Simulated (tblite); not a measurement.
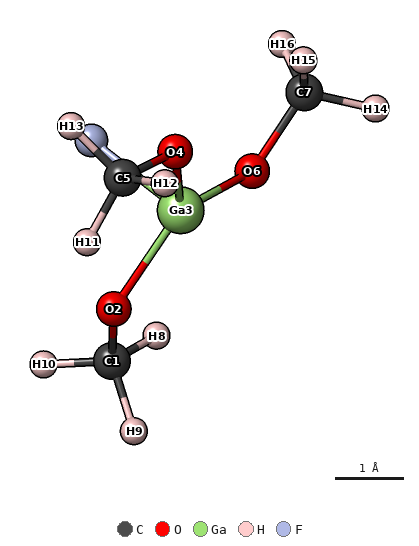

The input geometry (ball-and-stick view, seen at a tilt; atoms are numbered from 1 in the order of the input). Sticks mark near contacts. Bond lengths as drawn: C–H 1.08 to 1.11 Å, C–O 1.37 to 1.41 Å, F–Ga 1.88 Å and Ga–O 1.74 to 1.80 Å.

Run report: C3H9FGaO3 (charge −1), geometry relaxation (part 1 of 2)

The run: geometry relaxation of C3H9FGaO3, charge −1. Method and program: GFN2-xTB geometry optimisation, gas phase (tblite 0.8.0).

**The input**
```
{"job": {"kind": "relax", "xc": "GFN2-xTB", "basis": "xTB"}, "charge": -1, "multiplicity": 1}
C     -0.663700     2.725000    -0.015600
O      0.284500     1.740900     0.128600
Ga     0.011800    -0.015300     0.015300
O      1.326100    -1.135800     0.222400
C      2.650000    -0.777300     0.536000
O     -1.647200    -0.602200    -0.354400
C     -1.973700    -1.947300    -0.532900
H     -1.670000     2.338200    -0.238100
H     -0.750300     3.322700     0.912400
H     -0.395800     3.408100    -0.823400
H      2.764000     0.307100     0.687900
H      2.993400    -1.307200     1.429100
H      3.303900    -1.058600    -0.294000
H     -2.798400    -2.219700     0.144100
H     -1.143400    -2.625300    -0.317800
H     -2.318600    -2.123300    -1.537600
F      0.181600     0.095400    -1.852600
```

The first line tells a small driver script what to run in tblite; the rest is the geometry in Å.

Run on 1 CPU thread, shared host.

Launched with:
```bash
OMP_NUM_THREADS=1 python <driver script> task.json out
```

**The program's output**
```
step      E/eV     max force
  0    -802.13383    2.401
  1    -802.29377    2.026
  2    -802.62003    1.101
  3    -802.72257    1.211
  4    -802.80918    1.035
  5    -802.87346    0.622
  6    -802.91784    0.478
  7    -802.94322    0.338
  8    -802.95452    0.259
  9    -802.96288    0.213
 10    -802.97151    0.274
 11    -802.97902    0.272
 12    -802.98434    0.172
 13    -802.98818    0.128
 14    -802.99144    0.142
 15    -802.99407    0.145
 16    -802.99578    0.117
 17    -802.99658    0.067
 18    -802.99696    0.043
 19    -802.99724    0.040
 20    -802.99749    0.055
 21    -802.99784    0.066
 22    -802.99844    0.080
 23    -802.99949    0.122
 24    -803.00093    0.136
 25    -803.00229    0.106
 26    -803.00319    0.069
 27    -803.00373    0.063
 28    -803.00413    0.063
 29    -803.00440    0.045
 30    -803.00453    0.027
 31    -803.00462    0.033
 32    -803.00476    0.039
 33    -803.00494    0.044
 34    -803.00513    0.038
 35    -803.00525    0.024
 36    -803.00534    0.025
 37    -803.00542    0.025
 38    -803.00550    0.023
 39    -803.00554    0.015
 40    -803.00556    0.014
 41    -803.00559    0.018
 42    -803.00564    0.024
 43    -803.00571    0.025
 44    -803.00578    0.021
 45    -803.00583    0.015
 46    -803.00586    0.014
 47    -803.00588    0.014
 48    -803.00591    0.014
 49    -803.00594    0.015
 50    -803.00599    0.020
 51    -803.00607    0.030
 52    -803.00623    0.047
 53    -803.00655    0.067
 54    -803.00710    0.086
 55    -803.00776    0.093
 56    -803.00853    0.082
 57    -803.00889    0.051
 58    -803.00910    0.041
 59    -803.00927    0.029
 60    -803.00941    0.029
 61    -803.00952    0.029
 62    -803.00964    0.027
 63    -803.00973    0.016
 64    -803.00978    0.012
 65    -803.00981    0.014
 66    -803.00984    0.015
 67    -803.00987    0.017
 68    -803.00992    0.014
 69    -803.00995    0.018
 70    -803.01000    0.018
 71    -803.01007    0.022
 72    -803.01018    0.030
 73    -803.01031    0.032
 74    -803.01043    0.031
 75    -803.01056    0.026
 76    -803.01068    0.023
 77    -803.01077    0.019
 78    -803.01083    0.019
 79    -803.01088    0.019
 80    -803.01096    0.025
 81    -803.01112    0.036
 82    -803.01138    0.045
 83    -803.01165    0.038
 84    -803.01164    0.092
 85    -803.01207    0.029
 86    -803.01221    0.020
 87    -803.01247    0.021
 88    -803.01255    0.021
 89    -803.01264    0.020
 90    -803.01271    0.017
 91    -803.01278    0.012
 92    -803.01283    0.017
 93    -803.01285    0.014
 94    -803.01287    0.008
```

**Trajectory as extended XYZ (Å, eV, eV/Å), 28 of the 95 frames kept, from step=0 to step=94**
```
17
Properties=species:S:1:pos:R:3:forces:R:3 step=0 energy=-802.13383
C    -0.6637    2.7250   -0.0156   -0.7660   0.3510   0.2430
O     0.2845    1.7409    0.1286    0.4270   0.1930   0.9680
Ga    0.0118   -0.0153    0.0153   -0.4200   0.4130  -2.3280
O     1.3261   -1.1358    0.2224    0.9160  -0.4990   0.9680
C     2.6500   -0.7773    0.5360   -0.1650   0.2500  -0.2170
O    -1.6472   -0.6022   -0.3544   -0.6880  -0.4020   0.9370
C    -1.9737   -1.9473   -0.5329   -0.0290   0.0010   0.7380
H    -1.6700    2.3382   -0.2381    0.1520  -0.0130  -0.0430
H    -0.7503    3.3227    0.9124    0.0430   0.0300   0.0130
H    -0.3958    3.4081   -0.8234    0.1630   0.0400  -0.1710
H     2.7640    0.3071    0.6879   -0.0050  -0.2390   0.0320
H     2.9934   -1.3072    1.4291   -0.0230  -0.0670   0.2100
H     3.3039   -1.0586   -0.2940    0.0100  -0.0440  -0.0970
H    -2.7984   -2.2197    0.1441   -0.1380  -0.0350   0.1400
H    -1.1434   -2.6253   -0.3178    0.0690   0.0050  -0.1250
H    -2.3186   -2.1233   -1.5376   -0.0310   0.0130  -0.6120
F     0.1816    0.0954   -1.8526    0.4850   0.0050  -0.6580
17
Properties=species:S:1:pos:R:3:forces:R:3 step=3 energy=-802.72257
C    -0.6938    2.7518    0.0006    0.6020  -0.2130   0.0060
O     0.3023    1.7734    0.2287   -0.4630  -0.0470   0.1020
Ga   -0.0044    0.0141   -0.2181    0.4860  -0.1420   0.1310
O     1.3587   -1.1784    0.3092   -0.9020   0.2660  -0.0910
C     2.6629   -0.7724    0.5354    0.1390  -0.3030   0.2710
O    -1.7127   -0.6240   -0.2496    0.0960   0.2010   0.3350
C    -1.9904   -1.9635   -0.5025   -0.1970  -0.1030  -0.3940
H    -1.6683    2.3300   -0.2438   -0.0340  -0.0370   0.0380
H    -0.7534    3.3352    0.9205   -0.2470   0.3050   0.0800
H    -0.3844    3.4057   -0.8310   -0.0380  -0.0830   0.1450
H     2.7652    0.2987    0.6925    0.0320   0.1800   0.0260
H     2.9968   -1.3050    1.4424    0.2850   0.1190  -0.0170
H     3.3078   -1.0616   -0.3049    0.0320   0.0040  -0.0040
H    -2.8190   -2.2327    0.1629   -0.1060  -0.3470  -0.0260
H    -1.1362   -2.6259   -0.3273   -0.0840   0.0210   0.0510
H    -2.3114   -2.1163   -1.5637    0.1250   0.1420   0.5280
F     0.2347    0.0962   -1.9420    0.2740   0.0370  -1.1790
17
Properties=species:S:1:pos:R:3:forces:R:3 step=7 energy=-802.94322
C    -0.6765    2.7481    0.0223   -0.1910   0.0140   0.0400
O     0.2658    1.7511    0.2876   -0.0330  -0.1920  -0.0640
Ga    0.0393    0.0130   -0.3196   -0.1360   0.0400  -0.1610
O     1.3062   -1.1479    0.3456    0.3050   0.1400   0.0170
C     2.6517   -0.7856    0.5514   -0.0960   0.1360  -0.0320
O    -1.7142   -0.6275   -0.1650    0.3200  -0.0750  -0.0800
C    -2.0075   -1.9633   -0.4855    0.1180   0.0850   0.1790
H    -1.6554    2.3312   -0.2345   -0.0330   0.0520   0.0560
H    -0.7886    3.3786    0.9208    0.0140  -0.0340  -0.0710
H    -0.3737    3.3928   -0.8164    0.1440  -0.0780   0.0590
H     2.7676    0.2944    0.6972   -0.0030  -0.0570   0.0250
H     3.0351   -1.2953    1.4507   -0.1240  -0.0240  -0.0700
H     3.2962   -1.0658   -0.2998   -0.2430  -0.0610   0.0660
H    -2.8385   -2.2907    0.1576    0.0120  -0.0270  -0.0390
H    -1.1507   -2.6219   -0.3231   -0.0080  -0.0690   0.0910
H    -2.3031   -2.0871   -1.5334   -0.0740   0.1720  -0.0520
F     0.3004    0.1011   -2.1465    0.0300  -0.0200   0.0340
17
Properties=species:S:1:pos:R:3:forces:R:3 step=10 energy=-802.97151
C    -0.6846    2.7439    0.0279    0.0910  -0.0760  -0.0530
O     0.2483    1.7274    0.2865   -0.1330   0.0490   0.0020
Ga    0.0385    0.0140   -0.3460    0.0860  -0.0010  -0.1260
O     1.3124   -1.1242    0.3473   -0.2720   0.0070  -0.0330
C     2.6447   -0.7756    0.5540    0.0990  -0.0150   0.0370
O    -1.6750   -0.6337   -0.1607    0.0340  -0.0190   0.0620
C    -1.9987   -1.9578   -0.4729    0.0080  -0.1030  -0.1550
H    -1.6620    2.3371   -0.2270   -0.1600   0.0270  -0.0230
H    -0.7931    3.3826    0.9158    0.0620  -0.0560   0.0780
H    -0.3558    3.3801   -0.8058    0.0520  -0.0580   0.0030
H     2.7700    0.2950    0.7020    0.0830   0.1820   0.0470
H     3.0277   -1.2966    1.4453   -0.0920  -0.0270   0.0430
H     3.2691   -1.0740   -0.2951    0.0270  -0.0270  -0.1280
H    -2.8389   -2.3011    0.1527    0.0430   0.1600   0.0620
H    -1.1544   -2.6309   -0.3112    0.0150  -0.1050   0.0120
H    -2.3077   -2.0605   -1.5258    0.0480   0.0800   0.0800
F     0.3139    0.0994   -2.1774    0.0070  -0.0160   0.0940
17
Properties=species:S:1:pos:R:3:forces:R:3 step=14 energy=-802.99144
C    -0.6914    2.7341    0.0269   -0.0580   0.0320   0.0190
O     0.2192    1.7079    0.2866   -0.0050  -0.0600   0.0280
Ga    0.0492    0.0156   -0.3795   -0.0350   0.0010   0.0730
O     1.2949   -1.0988    0.3467    0.1220   0.0540   0.0360
C     2.6404   -0.7663    0.5542   -0.0640   0.0060  -0.0340
O    -1.6403   -0.6468   -0.1486    0.0200  -0.0110   0.0330
C    -1.9862   -1.9634   -0.4727    0.0130   0.0460   0.0790
H    -1.6868    2.3526   -0.2254    0.0320   0.0830  -0.0230
H    -0.7836    3.3711    0.9216    0.0340  -0.0490   0.0030
H    -0.3355    3.3620   -0.8008   -0.0530   0.0030  -0.0340
H     2.7857    0.3106    0.7108    0.0220  -0.1370  -0.0310
H     3.0037   -1.3015    1.4466   -0.0490   0.0230  -0.0390
H     3.2503   -1.0803   -0.3063   -0.0070   0.0680   0.0630
H    -2.8308   -2.2780    0.1597   -0.0030   0.0640   0.0380
H    -1.1571   -2.6571   -0.3050   -0.0370  -0.0490  -0.0780
H    -2.3035   -2.0319   -1.5190    0.0400  -0.0730  -0.0660
F     0.3261    0.0955   -2.1864    0.0310  -0.0010  -0.0680
17
Properties=species:S:1:pos:R:3:forces:R:3 step=17 energy=-802.99658
C    -0.6949    2.7333    0.0275    0.0140   0.0050   0.0040
O     0.2067    1.6982    0.2902   -0.0250   0.0100  -0.0080
Ga    0.0519    0.0153   -0.3820   -0.0650   0.0100  -0.0150
O     1.2930   -1.0861    0.3490    0.0080  -0.0250  -0.0010
C     2.6356   -0.7652    0.5523    0.0500  -0.0030   0.0200
O    -1.6293   -0.6515   -0.1395    0.0520  -0.0080  -0.0100
C    -1.9827   -1.9628   -0.4695   -0.0150   0.0010  -0.0070
H    -1.6931    2.3665   -0.2282   -0.0090   0.0250  -0.0050
H    -0.7767    3.3628    0.9257    0.0070   0.0240   0.0090
H    -0.3362    3.3567   -0.8029   -0.0220   0.0130   0.0040
H     2.7944    0.3052    0.7107    0.0090   0.0240   0.0000
H     2.9921   -1.3012    1.4446    0.0100  -0.0290   0.0050
H     3.2472   -1.0750   -0.3057    0.0170  -0.0050  -0.0010
H    -2.8286   -2.2623    0.1671   -0.0210  -0.0090  -0.0040
H    -1.1626   -2.6710   -0.3123   -0.0310  -0.0020  -0.0120
H    -2.2960   -2.0318   -1.5204    0.0050  -0.0300   0.0240
F     0.3336    0.0942   -2.1972    0.0160  -0.0030  -0.0020
17
Properties=species:S:1:pos:R:3:forces:R:3 step=21 energy=-802.99784
C    -0.6961    2.7359    0.0287   -0.0280   0.0240  -0.0010
O     0.1994    1.6968    0.2897   -0.0070   0.0020  -0.0120
Ga    0.0473    0.0161   -0.3863    0.0650  -0.0130   0.0020
O     1.2951   -1.0852    0.3489    0.0320   0.0250  -0.0110
C     2.6398   -0.7652    0.5541   -0.0130  -0.0010  -0.0110
O    -1.6212   -0.6559   -0.1387   -0.0350  -0.0150  -0.0110
C    -1.9846   -1.9639   -0.4686   -0.0030  -0.0220   0.0060
H    -1.6966    2.3753   -0.2288   -0.0130   0.0210   0.0190
H    -0.7738    3.3657    0.9277    0.0020   0.0150  -0.0060
H    -0.3394    3.3587   -0.8027    0.0080   0.0200   0.0020
H     2.7986    0.3069    0.7114    0.0070  -0.0360   0.0140
H     2.9927   -1.3064    1.4455    0.0140   0.0080  -0.0140
H     3.2504   -1.0748   -0.3054    0.0090   0.0000   0.0200
H    -2.8321   -2.2596    0.1678   -0.0150   0.0000  -0.0030
H    -1.1691   -2.6762   -0.3147    0.0030  -0.0310   0.0260
H    -2.2950   -2.0362   -1.5183   -0.0320   0.0020  -0.0260
F     0.3388    0.0934   -2.2010    0.0060   0.0000   0.0060
17
Properties=species:S:1:pos:R:3:forces:R:3 step=24 energy=-803.00093
C    -0.7064    2.7524    0.0309   -0.0150   0.0060  -0.0160
O     0.1720    1.6960    0.2809    0.0160   0.0220  -0.0020
Ga    0.0549    0.0133   -0.3958   -0.0090   0.0050   0.0100
O     1.3071   -1.0762    0.3412    0.0870   0.0200   0.0260
C     2.6532   -0.7671    0.5578    0.0190  -0.0050  -0.0270
O    -1.6069   -0.6758   -0.1437   -0.0200   0.0150  -0.0180
C    -1.9935   -1.9776   -0.4680    0.0080  -0.0020  -0.0010
H    -1.7144    2.4111   -0.2236   -0.0170   0.0170   0.0500
H    -0.7633    3.3822    0.9328   -0.0140  -0.0230  -0.0260
H    -0.3482    3.3741   -0.8010    0.0320   0.0090   0.0000
H     2.8158    0.3063    0.7199    0.0190  -0.1300   0.0340
H     3.0021   -1.3227    1.4459   -0.0400   0.0930  -0.0670
H     3.2688   -1.0763   -0.3009   -0.0290   0.0270   0.0470
H    -2.8487   -2.2511    0.1678   -0.0020  -0.0250   0.0060
H    -1.1905   -2.7030   -0.3124    0.0000  -0.0470   0.0530
H    -2.3037   -2.0513   -1.5170   -0.0420   0.0130  -0.0540
F     0.3561    0.0910   -2.2056    0.0070   0.0030  -0.0150
17
Properties=species:S:1:pos:R:3:forces:R:3 step=28 energy=-803.00413
C    -0.7163    2.7684    0.0305    0.0130  -0.0050   0.0010
O     0.1483    1.6986    0.2714    0.0150  -0.0010  -0.0030
Ga    0.0600    0.0119   -0.4034   -0.0220   0.0100   0.0010
O     1.3231   -1.0659    0.3360   -0.0400   0.0050  -0.0020
C     2.6681   -0.7699    0.5581   -0.0070   0.0010  -0.0010
O    -1.5955   -0.6941   -0.1526   -0.0070  -0.0060  -0.0150
C    -2.0020   -1.9918   -0.4695   -0.0110  -0.0010  -0.0070
H    -1.7342    2.4472   -0.2111    0.0030  -0.0020   0.0100
H    -0.7561    3.3952    0.9346   -0.0040  -0.0050   0.0070
H    -0.3518    3.3895   -0.7994    0.0000  -0.0120  -0.0100
H     2.8376    0.2951    0.7346    0.0430   0.0420   0.0190
H     3.0076   -1.3283    1.4424    0.0060  -0.0170   0.0410
H     3.2858   -1.0756   -0.2958    0.0200   0.0000  -0.0440
H    -2.8633   -2.2474    0.1672    0.0070  -0.0090  -0.0040
H    -1.2135   -2.7332   -0.3023   -0.0270   0.0070   0.0010
H    -2.3170   -2.0636   -1.5197    0.0110  -0.0120   0.0130
F     0.3734    0.0892   -2.2118    0.0010   0.0050  -0.0080
17
Properties=species:S:1:pos:R:3:forces:R:3 step=31 energy=-803.00462
C    -0.7172    2.7712    0.0307    0.0020  -0.0010   0.0060
O     0.1448    1.6991    0.2696    0.0050  -0.0030  -0.0040
Ga    0.0583    0.0128   -0.4055    0.0090  -0.0010  -0.0080
O     1.3242   -1.0626    0.3355    0.0160   0.0290   0.0030
C     2.6711   -0.7701    0.5582    0.0050   0.0110   0.0090
O    -1.5939   -0.6982   -0.1555   -0.0140   0.0040  -0.0080
C    -2.0048   -1.9947   -0.4700   -0.0060  -0.0040   0.0040
H    -1.7376    2.4546   -0.2075    0.0120  -0.0120   0.0000
H    -0.7547    3.3970    0.9356    0.0090   0.0020   0.0030
H    -0.3526    3.3912   -0.8002   -0.0040  -0.0110  -0.0020
H     2.8465    0.2950    0.7393    0.0130  -0.0040  -0.0030
H     3.0084   -1.3303    1.4443   -0.0040  -0.0080  -0.0140
H     3.2901   -1.0747   -0.2979   -0.0230   0.0070   0.0140
H    -2.8660   -2.2474    0.1672   -0.0150  -0.0010   0.0010
H    -1.2209   -2.7393   -0.3003    0.0040  -0.0020   0.0000
H    -2.3185   -2.0677   -1.5197   -0.0010  -0.0130  -0.0070
F     0.3773    0.0895   -2.2145   -0.0060   0.0060   0.0040
17
Properties=species:S:1:pos:R:3:forces:R:3 step=35 energy=-803.00525
C    -0.7165    2.7727    0.0324    0.0010  -0.0080  -0.0070
O     0.1442    1.6987    0.2662   -0.0010  -0.0010   0.0120
Ga    0.0577    0.0138   -0.4092   -0.0110  -0.0010   0.0020
O     1.3273   -1.0486    0.3365   -0.0070   0.0070   0.0220
C     2.6755   -0.7666    0.5609    0.0040   0.0020  -0.0060
O    -1.5970   -0.7014   -0.1630    0.0120  -0.0020  -0.0010
C    -2.0102   -1.9990   -0.4706    0.0040  -0.0010  -0.0080
H    -1.7376    2.4573   -0.2024   -0.0080  -0.0130   0.0050
H    -0.7501    3.3990    0.9375    0.0180  -0.0030  -0.0110
H    -0.3545    3.3889   -0.8020   -0.0020   0.0120   0.0050
H     2.8627    0.2960    0.7454   -0.0090  -0.0030   0.0090
H     3.0080   -1.3353    1.4436    0.0010   0.0040  -0.0180
H     3.2885   -1.0718   -0.2981    0.0110  -0.0050   0.0040
H    -2.8731   -2.2483    0.1664   -0.0040   0.0130  -0.0100
H    -1.2287   -2.7455   -0.2969    0.0090   0.0050   0.0100
H    -2.3206   -2.0770   -1.5211   -0.0120  -0.0110   0.0000
F     0.3788    0.0925   -2.2160   -0.0060   0.0040  -0.0080
17
Properties=species:S:1:pos:R:3:forces:R:3 step=38 energy=-803.00550
C    -0.7159    2.7716    0.0321   -0.0030   0.0010   0.0030
O     0.1451    1.6983    0.2670   -0.0030  -0.0050  -0.0010
Ga    0.0564    0.0142   -0.4101    0.0080   0.0030   0.0010
O     1.3271   -1.0428    0.3402   -0.0130  -0.0060   0.0060
C     2.6766   -0.7650    0.5610   -0.0120  -0.0020  -0.0010
O    -1.5974   -0.7021   -0.1657    0.0030  -0.0070  -0.0080
C    -2.0112   -2.0002   -0.4717    0.0020   0.0010   0.0020
H    -1.7375    2.4547   -0.2002    0.0040   0.0000   0.0050
H    -0.7465    3.3988    0.9364    0.0030   0.0020  -0.0010
H    -0.3553    3.3889   -0.8021   -0.0050  -0.0020  -0.0040
H     2.8665    0.2961    0.7483   -0.0030   0.0140   0.0040
H     3.0079   -1.3363    1.4411    0.0140  -0.0110   0.0150
H     3.2884   -1.0713   -0.2979    0.0080   0.0000  -0.0160
H    -2.8756   -2.2470    0.1646    0.0050   0.0110  -0.0050
H    -1.2293   -2.7458   -0.2945   -0.0060   0.0050   0.0020
H    -2.3226   -2.0812   -1.5218    0.0050  -0.0040   0.0020
F     0.3776    0.0942   -2.2174   -0.0060   0.0020  -0.0030
17
Properties=species:S:1:pos:R:3:forces:R:3 step=42 energy=-803.00564
C    -0.7167    2.7728    0.0326    0.0040  -0.0020  -0.0020
O     0.1419    1.6972    0.2659    0.0040   0.0060   0.0010
Ga    0.0575    0.0147   -0.4118   -0.0010  -0.0070  -0.0050
O     1.3273   -1.0397    0.3432    0.0110  -0.0070   0.0040
C     2.6779   -0.7648    0.5619    0.0120  -0.0020   0.0050
O    -1.5949   -0.7047   -0.1699    0.0040   0.0120  -0.0050
C    -2.0124   -2.0019   -0.4722    0.0010   0.0020  -0.0050
H    -1.7390    2.4576   -0.1969   -0.0090   0.0020   0.0060
H    -0.7427    3.4005    0.9366   -0.0010   0.0020   0.0020
H    -0.3577    3.3892   -0.8031    0.0000  -0.0060  -0.0030
H     2.8699    0.2966    0.7516   -0.0070  -0.0170   0.0010
H     3.0108   -1.3395    1.4409   -0.0010   0.0110  -0.0160
H     3.2897   -1.0698   -0.2991   -0.0190   0.0090   0.0110
H    -2.8782   -2.2431    0.1633   -0.0050   0.0010   0.0050
H    -1.2333   -2.7490   -0.2920    0.0020  -0.0080   0.0070
H    -2.3231   -2.0863   -1.5222    0.0050   0.0010  -0.0050
F     0.3774    0.0955   -2.2194   -0.0010   0.0020  -0.0010
17
Properties=species:S:1:pos:R:3:forces:R:3 step=45 energy=-803.00583
C    -0.7164    2.7723    0.0332   -0.0020  -0.0050  -0.0010
O     0.1418    1.6964    0.2652    0.0120   0.0050   0.0070
Ga    0.0597    0.0145   -0.4138   -0.0050  -0.0120   0.0040
O     1.3271   -1.0389    0.3498   -0.0010  -0.0050  -0.0060
C     2.6786   -0.7648    0.5637   -0.0020   0.0050  -0.0020
O    -1.5926   -0.7043   -0.1777   -0.0020   0.0040   0.0000
C    -2.0125   -2.0022   -0.4737   -0.0010   0.0010   0.0020
H    -1.7399    2.4571   -0.1907   -0.0130   0.0020   0.0020
H    -0.7386    3.4018    0.9362    0.0050   0.0030  -0.0030
H    -0.3607    3.3860   -0.8059   -0.0020  -0.0020   0.0000
H     2.8703    0.2955    0.7558   -0.0010   0.0050   0.0050
H     3.0157   -1.3412    1.4394   -0.0010  -0.0010  -0.0110
H     3.2858   -1.0656   -0.3013   -0.0030   0.0000   0.0030
H    -2.8803   -2.2372    0.1618   -0.0060   0.0000   0.0000
H    -1.2362   -2.7509   -0.2867    0.0010   0.0000   0.0030
H    -2.3212   -2.0917   -1.5240    0.0070   0.0010   0.0010
F     0.3737    0.0985   -2.2217    0.0130   0.0000  -0.0020
```

Cost: the GFN2-xTB geometry optimisation behind this (17 atoms in its input) took 0.82 s of wall time on one thread of AMD EPYC 9R45. The machine was shared with other jobs.
